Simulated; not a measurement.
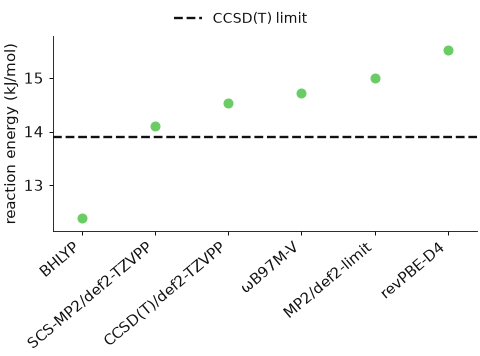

Electronic reaction energy of CH₇BOSi (COB[SiH3]) + SiH₄O (O[SiH3]) → BSi₂H₇O ([SiH3]BO[SiH3]) + CH₄O (CO) (SMILES in brackets) at several levels (functionals in def2-TZVPP unless a basis is named), isolated molecules at PBE0-D4 triple-zeta geometries, minima by their frequencies, no zero-point or thermal terms. The line is frozen-core CCSD(T) at the basis limit (MP2 extrapolated from triple and quadruple zeta, plus CCSD(T) less MP2 in a smaller set). No dispersion term is added to BHLYP. The distance of SCS-MP2/def2-TZVPP and CCSD(T)/def2-TZVPP to the limit includes basis error.

**Which level comes closest to the line (CCSD(T) limit), and which misses most?**

Closest SCS-MP2/def2-TZVPP (14.1 kJ/mol), against 13.9 kJ/mol; farthest revPBE-D4 (15.5 kJ/mol).

**Give the values.**

```csv
level,kJ/mol,less CCSD(T) limit
BHLYP,12.4,−1.5
SCS-MP2/def2-TZVPP,14.1,0.2
CCSD(T)/def2-TZVPP,14.5,0.6
ωB97M-V,14.7,0.8
MP2/def2-limit,15.0,1.1
revPBE-D4,15.5,1.6
CCSD(T) limit,13.9,0.0
```

Note: one conformer of each flexible molecule.
